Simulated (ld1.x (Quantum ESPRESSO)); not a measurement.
# A TM potential for samarium, from input to tests, part 2 of 2

Task: generate the file, and judge it by its errors in other configurations, its logarithmic derivatives, its ghosts and its cutoff.

ld1.x (Quantum ESPRESSO) 7.5; PBEsol, scalar-relativistic. Step numbers count through all parts.

## 3. Configuration tests

Sm.test.in

```
 &input
   title='Sm', zed=62., rel=1, dft='PBESOL', iswitch=2,
   config='[Xe] 4f6 5d0 6s2 6p0'
 /
 &test
   file_pseudo='Sm.UPF', nconf=8,
   configts(1)='4f6 5d0 6s2 6p0',
   configts(2)='4f6 5d0 6s1 6p0',
   configts(3)='4f6 5d0 6s0 6p0',
   configts(4)='4f5 5d0 6s0 6p0',
   configts(5)='4f5 5d1 6s1 6p0',
   configts(6)='4f6 5d0 6s1.5 6p0',
   configts(7)='4f6 5d1 6s1 6p0',
   configts(8)='4f4 5d0 6s0 6p0'
 /
```

Launch:

```console
$ ld1.x < Sm.test.in > Sm.test.out
```

Sm.test.out, the pseudopotential blocks, each with the warnings that came before it:

```text
     Warning: convergence not achieved
     Warning: n=4, l=3 expected 0 nodes, found 1
     ---------------------- Testing the pseudopotential ----------------------

     Sm
     scalar relativistic calculation

     atomic number is 62.00   valence charge is  8.00
     dft =PBESOL   lsd =0 sic =0 latt =0  beta=0.20 tr2=1.0E-14
     mesh =1259 r(mesh) =  99.27220 xmin = -7.00 dx = 0.01250

     n l     nl             e AE (Ry)        e PS (Ry)    De AE-PS (Ry)
     4 3     4F   1( 6.00)       -0.18435       -0.18418       -0.00017
     3 2     5D   1( 0.00)       -0.12488       -0.12488       -0.00000
     1 0     6S   1( 2.00)       -0.26463       -0.26463        0.00000
     2 1     6P   1( 0.00)       -0.08758       -0.08758       -0.00000

     eps = 5.6E-10  iter =201

     Etot =  -20847.073605 Ry,  -10423.536802 Ha, -283638.885978 eV
     Etotps =   -39.719489 Ry,     -19.859745 Ha,    -540.411182 eV

     Ekin =     172.988032 Ry,      86.494016 Ha,    2353.622071 eV
     Encl =     -63.212128 Ry,     -31.606064 Ha,    -860.044811 eV
     Ehrt =      40.646292 Ry,      20.323146 Ha,     553.020979 eV
     Ecxc =      -8.495586 Ry,      -4.247793 Ha,    -115.588335 eV
     Epseu=    -181.646099 Ry,     -90.823050 Ha,   -2471.421087 eV

     ---------------------- End of pseudopotential test ----------------------

     Warning: convergence not achieved
     ---------------------- Testing the pseudopotential ----------------------

     Sm
     scalar relativistic calculation

     atomic number is 62.00   valence charge is  8.00
     dft =PBESOL   lsd =0 sic =0 latt =0  beta=0.20 tr2=1.0E-14
     mesh =1259 r(mesh) =  99.27220 xmin = -7.00 dx = 0.01250

     n l     nl             e AE (Ry)        e PS (Ry)    De AE-PS (Ry)
     4 3     4F   1( 6.00)       -0.63325       -0.62940       -0.00385
     3 2     5D   1( 0.00)       -0.53032       -0.52608       -0.00424
     1 0     6S   1( 1.00)       -0.61850       -0.61798       -0.00052
     2 1     6P   1( 0.00)       -0.38770       -0.38966        0.00197

     eps = 8.2E-11  iter =201

     Etot =  -20846.635297 Ry,  -10423.317649 Ha, -283632.922500 eV
     Etotps =   -39.280856 Ry,     -19.640428 Ha,    -534.443273 eV
     dEtot_ae =       0.438308 Ry
     dEtot_ps =       0.438633 Ry,   Delta E=      -0.000326 Ry

     Ekin =     173.527544 Ry,      86.763772 Ha,    2360.962507 eV
     Encl =     -59.589195 Ry,     -29.794598 Ha,    -810.752304 eV
     Ehrt =      37.369920 Ry,      18.684960 Ha,     508.443665 eV
     Ecxc =      -8.243626 Ry,      -4.121813 Ha,    -112.160243 eV
     Epseu=    -182.345499 Ry,     -91.172749 Ha,   -2480.936897 eV

     ---------------------- End of pseudopotential test ----------------------

     ---------------------- Testing the pseudopotential ----------------------

     Sm
     scalar relativistic calculation

     atomic number is 62.00   valence charge is  8.00
     dft =PBESOL   lsd =0 sic =0 latt =0  beta=0.20 tr2=1.0E-14
     mesh =1259 r(mesh) =  99.27220 xmin = -7.00 dx = 0.01250

     n l     nl             e AE (Ry)        e PS (Ry)    De AE-PS (Ry)
     4 3     4F   1( 6.00)       -1.15663       -1.14355       -0.01309  !
     3 2     5D   1( 0.00)       -0.99661       -0.96325       -0.03336  !
     1 0     6S   1( 0.00)       -1.00026       -0.95813       -0.04213  !
     2 1     6P   1( 0.00)       -0.70976       -0.67979       -0.02997  !

     eps = 8.4E-16  iter =  7

     Etot =  -20845.827766 Ry,  -10422.913883 Ha, -283621.935472 eV
     Etotps =   -38.487485 Ry,     -19.243743 Ha,    -523.648912 eV
     dEtot_ae =       1.245839 Ry
     dEtot_ps =       1.232004 Ry,   Delta E=       0.013835 Ry

     Ekin =     174.399766 Ry,      87.199883 Ha,    2372.829692 eV
     Encl =     -55.421453 Ry,     -27.710727 Ha,    -754.047286 eV
     Ehrt =      34.044097 Ry,      17.022048 Ha,     463.193531 eV
     Ecxc =      -8.034176 Ry,      -4.017088 Ha,    -109.310537 eV
     Epseu=    -183.475718 Ry,     -91.737859 Ha,   -2496.314313 eV

     ---------------------- End of pseudopotential test ----------------------

     ---------------------- Testing the pseudopotential ----------------------

     Sm
     scalar relativistic calculation

     atomic number is 62.00   valence charge is  8.00
     dft =PBESOL   lsd =0 sic =0 latt =0  beta=0.20 tr2=1.0E-14
     mesh =1259 r(mesh) =  99.27220 xmin = -7.00 dx = 0.01250

     n l     nl             e AE (Ry)        e PS (Ry)    De AE-PS (Ry)
     4 3     4F   1( 5.00)       -2.38652       -2.70677        0.32025  !
     3 2     5D   1( 0.00)       -1.79381       -1.78303       -0.01078  !
     1 0     6S   1( 0.00)       -1.59950       -1.55933       -0.04017  !
     2 1     6P   1( 0.00)       -1.22444       -1.18447       -0.03997  !

     eps = 5.1E-15  iter =  7

     Etot =  -20844.072443 Ry,  -10422.036221 Ha, -283598.053092 eV
     Etotps =   -36.586447 Ry,     -18.293223 Ha,    -497.783970 eV
     dEtot_ae =       3.001162 Ry
     dEtot_ps =       3.133042 Ry,   Delta E=      -0.131881 Ry

     Ekin =     153.929033 Ry,      76.964517 Ha,    2094.311187 eV
     Encl =     -47.128707 Ry,     -23.564354 Ha,    -641.218730 eV
     Ehrt =      25.055932 Ry,      12.527966 Ha,     340.903316 eV
     Ecxc =      -6.692853 Ry,      -3.346427 Ha,     -91.060906 eV
     Epseu=    -161.749851 Ry,     -80.874926 Ha,   -2200.718837 eV

     ---------------------- End of pseudopotential test ----------------------

     Warning: convergence not achieved
     ---------------------- Testing the pseudopotential ----------------------

     Sm
     scalar relativistic calculation

     atomic number is 62.00   valence charge is  8.00
     dft =PBESOL   lsd =0 sic =0 latt =0  beta=0.20 tr2=1.0E-14
     mesh =1259 r(mesh) =  99.27220 xmin = -7.00 dx = 0.01250

     n l     nl             e AE (Ry)        e PS (Ry)    De AE-PS (Ry)
     4 3     4F   1( 5.00)       -1.04508       -1.30323        0.25815  !
     3 2     5D   1( 1.00)       -0.62745       -0.67121        0.04377  !
     1 0     6S   1( 1.00)       -0.66451       -0.66898        0.00447
     2 1     6P   1( 0.00)       -0.41343       -0.40870       -0.00473

     eps = 1.5E-09  iter =201

     Etot =  -20846.378818 Ry,  -10423.189409 Ha, -283629.432920 eV
     Etotps =   -38.922491 Ry,     -19.461246 Ha,    -529.567473 eV
     dEtot_ae =       0.694787 Ry
     dEtot_ps =       0.796998 Ry,   Delta E=      -0.102211 Ry

     Ekin =     154.246102 Ry,      77.123051 Ha,    2098.625129 eV
     Encl =     -57.257113 Ry,     -28.628557 Ha,    -779.022712 eV
     Ehrt =      33.299995 Ry,      16.649998 Ha,     453.069519 eV
     Ecxc =      -7.416725 Ry,      -3.708362 Ha,    -100.909681 eV
     Epseu=    -161.794751 Ry,     -80.897375 Ha,   -2201.329728 eV

     ---------------------- End of pseudopotential test ----------------------

     Warning: convergence not achieved
     ---------------------- Testing the pseudopotential ----------------------

     Sm
     scalar relativistic calculation

     atomic number is 62.00   valence charge is  8.00
     dft =PBESOL   lsd =0 sic =0 latt =0  beta=0.20 tr2=1.0E-14
     mesh =1259 r(mesh) =  99.27220 xmin = -7.00 dx = 0.01250

     n l     nl             e AE (Ry)        e PS (Ry)    De AE-PS (Ry)
     4 3     4F   1( 6.00)       -0.39836       -0.39634       -0.00203
     3 2     5D   1( 0.00)       -0.31873       -0.31745       -0.00128
     1 0     6S   1( 1.50)       -0.43695       -0.43726        0.00031
     2 1     6P   1( 0.00)       -0.23249       -0.23338        0.00089

     eps = 1.2E-10  iter =201

     Etot =  -20846.898767 Ry,  -10423.449384 Ha, -283636.507194 eV
     Etotps =   -39.544493 Ry,     -19.772246 Ha,    -538.030235 eV
     dEtot_ae =       0.174837 Ry
     dEtot_ps =       0.174996 Ry,   Delta E=      -0.000159 Ry

     Ekin =     173.231388 Ry,      86.615694 Ha,    2356.933110 eV
     Encl =     -61.482796 Ry,     -30.741398 Ha,    -836.516056 eV
     Ehrt =      39.033266 Ry,      19.516633 Ha,     531.074634 eV
     Ecxc =      -8.370129 Ry,      -4.185064 Ha,    -113.881403 eV
     Epseu=    -181.956222 Ry,     -90.978111 Ha,   -2475.640519 eV

     ---------------------- End of pseudopotential test ----------------------

     Warning: convergence not achieved
     ---------------------- Testing the pseudopotential ----------------------

     Sm
     scalar relativistic calculation

     atomic number is 62.00   valence charge is  8.00
     dft =PBESOL   lsd =0 sic =0 latt =0  beta=0.20 tr2=1.0E-14
     mesh =1259 r(mesh) =  99.27220 xmin = -7.00 dx = 0.01250

     n l     nl             e AE (Ry)        e PS (Ry)    De AE-PS (Ry)
     4 3     4F   1( 6.00)       -0.10958       -0.09311       -0.01648  !
     3 2     5D   1( 1.00)       -0.08346       -0.08698        0.00352
     1 0     6S   1( 1.00)       -0.23776       -0.23705       -0.00070
     2 1     6P   1( 0.00)       -0.07632       -0.07562       -0.00070

     eps = 6.4E-11  iter =201

     Etot =  -20846.925739 Ry,  -10423.462870 Ha, -283636.874165 eV
     Etotps =   -39.574046 Ry,     -19.787023 Ha,    -538.432324 eV
     dEtot_ae =       0.147866 Ry
     dEtot_ps =       0.145443 Ry,   Delta E=       0.002422 Ry

     Ekin =     172.697462 Ry,      86.348731 Ha,    2349.668677 eV
     Encl =     -63.687758 Ry,     -31.843879 Ha,    -866.516091 eV
     Ehrt =      41.266512 Ry,      20.633256 Ha,     561.459499 eV
     Ecxc =      -8.523622 Ry,      -4.261811 Ha,    -115.969781 eV
     Epseu=    -181.326641 Ry,     -90.663320 Ha,   -2467.074628 eV

     ---------------------- End of pseudopotential test ----------------------

     ---------------------- Testing the pseudopotential ----------------------

     Sm
     scalar relativistic calculation

     atomic number is 62.00   valence charge is  8.00
     dft =PBESOL   lsd =0 sic =0 latt =0  beta=0.20 tr2=1.0E-14
     mesh =1259 r(mesh) =  99.27220 xmin = -7.00 dx = 0.01250

     n l     nl             e AE (Ry)        e PS (Ry)    De AE-PS (Ry)
     4 3     4F   1( 4.00)       -3.81597       -4.47127        0.65530  !
     3 2     5D   1( 0.00)       -2.70422       -2.70762        0.00340
     1 0     6S   1( 0.00)       -2.27621       -2.30458        0.02837  !
     2 1     6P   1( 0.00)       -1.82327       -1.81756       -0.00571  !

     eps = 3.5E-15  iter =  7

     Etot =  -20840.982741 Ry,  -10420.491370 Ha, -283556.015553 eV
     Etotps =   -33.008951 Ry,     -16.504475 Ha,    -449.109656 eV
     dEtot_ae =       6.090864 Ry
     dEtot_ps =       6.710538 Ry,   Delta E=      -0.619674 Ry

     Ekin =     128.503709 Ry,      64.251854 Ha,    1748.382024 eV
     Encl =     -38.218920 Ry,     -19.109460 Ha,    -519.994896 eV
     Ehrt =      16.668925 Ry,       8.334463 Ha,     226.792282 eV
     Ecxc =      -5.202026 Ry,      -2.601013 Ha,     -70.777174 eV
     Epseu=    -134.760639 Ry,     -67.380319 Ha,   -1833.511893 eV

     ---------------------- End of pseudopotential test ----------------------
```

Energies count from the reference configuration 4f6 5d0 6s2 6p0; the error is all-electron less pseudo. A star marks tests that logged a warning.

| valence configuration | charge | ΔE all-electron (eV) | error AE − PS (meV) |
| --- | --- | --- | --- |
| 4f6 5d0 6s1 6p0 * | +1 | 5.963 | -4.4 |
| 4f6 5d0 6s0 6p0 | +2 | 16.951 | +188 |
| 4f5 5d0 6s0 6p0 | +3 | 40.833 | -1794 |
| 4f5 5d1 6s1 6p0 * | +1 | 9.453 | -1391 |
| 4f6 5d0 6s1.5 6p0 * | +0.5 | 2.379 | -2.2 |
| 4f6 5d1 6s1 6p0 * | 0 | 2.012 | +33 |
| 4f4 5d0 6s0 6p0 | +4 | 82.870 | -8431 |

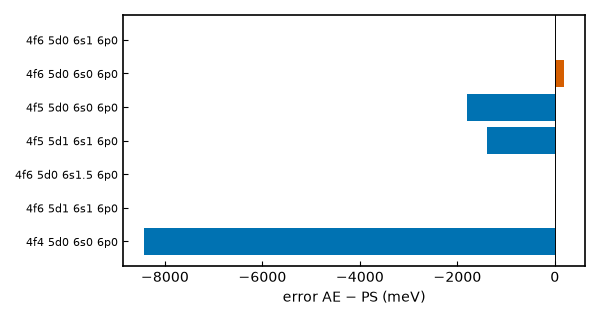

Error of the potential in each test configuration.

## 4. Does it scatter like the atom?

Taken from the files of the generation run. The phase is arctan(r·u′/u) with u = r·R, unwrapped, with energies in Ry. A pole is an energy at which the radial function vanishes at the test radius. The pseudo phase is shifted by a multiple of π to meet the all-electron one at the reference energy. Levels narrower than the energy grid can be missing from the poles. The last column is the largest difference on the grid between −1 and +1 Ry.

```tsv
channel	radius (bohr)	reference (Ry)	poles AE	poles PS	window around the reference with phases within 0.05 rad (Ry)	largest difference near zero (rad)
s	4.23	-0.26	0.43, 3.79	0.40, 2.70	below 1.0	0.029
p	4.23	-0.09	-1.70, 1.09, 4.66	0.93, 4.02	-1.6 to 1.1	0.037
d	4.23	-0.12	0.09, 2.38	0.09, 2.94	below 0.6	0.260
f	4.23	-0.18	-0.17, 1.69, 4.40	-0.17, 2.33	below 0.3	0.740
```

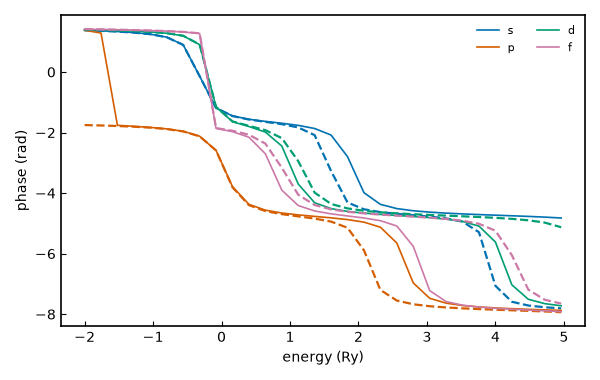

Phases by channel: all-electron solid, pseudo dashed.

## 5. Plane-wave convergence, by spherical Bessel functions

A separate test, outside the generator: the pseudo-atom's Hamiltonian at the reference potential is diagonalised in spherical Bessel functions j_l(qr) that vanish at 20 bohr, with q² up to the cutoff.

All-electron valence levels (Ry): 6p -0.0876, 5d -0.1249, 4f -0.1844, 6s -0.2646. The lowest levels of each channel (Ry) by cutoff; the last column sums, over occupied levels, occupation times the distance from the level at 400 Ry. A positive value at high cutoff is not a bound level.

```csv
cutoff (Ry),p #1,d #1,f #1,s #1,Σ f·Δε (mRy)
8,-0.0875,-0.1118,0.0934,-0.2644,1665.1
15,-0.0875,-0.1249,0.0934,-0.2646,1664.7
25,-0.0875,-0.1249,0.0934,-0.2646,1664.6
40,-0.0875,-0.1249,0.0934,-0.2646,1664.6
55,-0.0875,-0.1249,0.0934,-0.2646,1664.6
90,-0.0875,-0.1249,0.0934,-0.2646,1664.6
120,-0.0875,-0.1249,0.0933,-0.2646,1664.6
180,-0.0875,-0.1249,0.0932,-0.2646,1663.8
260,-0.0875,-0.1249,-0.1562,-0.2646,167.2
400,-0.0875,-0.1249,-0.1841,-0.2646,0.0
```

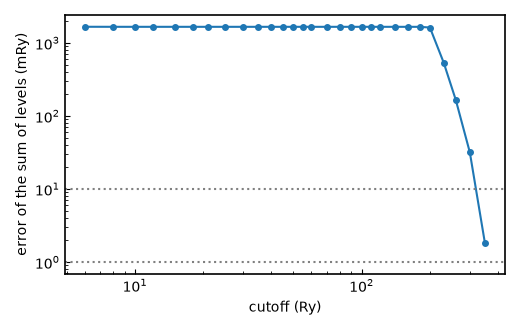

Occupation-weighted error of the valence levels against the cutoff; the dotted lines mark 10 and 1 mRy.

The sum stays within 10 mRy only somewhere over 300 Ry and within 1 mRy only somewhere over 300 Ry. The sum leaves out empty levels, which can need more. Ghost test: no level below the all-electron spectrum of its channel (p, d, f, s tested).

## 6. What came out

What follows sums up all 2 parts.

| quantity | value |
| --- | --- |
| cutoffs for 10 and 1 mRy, occupied levels | over 300 Ry and over 300 Ry |
| bound ghosts | none found |
| largest test error (AE − PS) | -8431 meV, for 4f4 5d0 6s0 6p0 |
| largest phase difference near zero energy, channels read | 0.740 rad |

In words: The worst unpolarised test, 4f4 5d0 6s0 6p0, is off by 8431 meV on 82.9 eV; by total energies transferability rates as poor. That test lies far up in energy; among those under 40 eV, nearer to bonding, the largest error is 1391 meV. It counts as very hard, with over 300 Ry needed at the looser tolerance. The slowest occupied level is 4f: taken alone it needs over 300 Ry to come within 1 mRy, against 8 Ry for 6s. It is free of bound ghosts as far as tested. Of the channels read, f scatters worst near zero energy, by up to 0.74 rad.

The calculation behind this took 3.1 s of wall time on one thread of Arm Neoverse V2. The machine was shared, so the time is rough.
